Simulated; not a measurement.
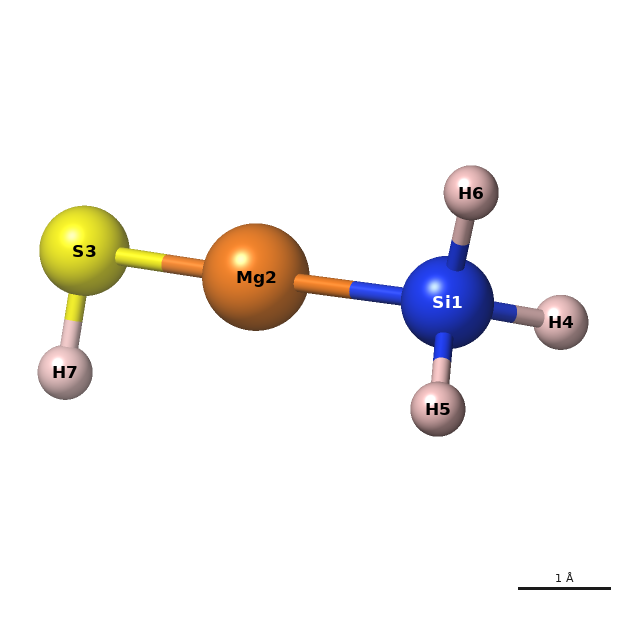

The geometry was computed by an optimisation with PBE0-D4/def2-TZVP. No frequency run is at hand to confirm it as a minimum.

Give these bond angles: Mg2–Si1–H4, Mg2–Si1–H5, Mg2–Si1–H6, H4–Si1–H5, H4–Si1–H6, H5–Si1–H6, Si1–Mg2–S3, Mg2–S3–H7.

```
     angle  degrees
Mg2–Si1–H4    112.6
Mg2–Si1–H5    112.4
Mg2–Si1–H6    112.4
 H4–Si1–H5    106.3
 H4–Si1–H6    106.3
 H5–Si1–H6    106.3
Si1–Mg2–S3    179.0
 Mg2–S3–H7     92.6
```

Timing: the PBE0-D4/def2-TZVP run behind this (7 atoms in its input) took 4.6 s of wall time on 2 threads of AMD EPYC 9R45. The host was shared, so the time is rough. The program was a development build.
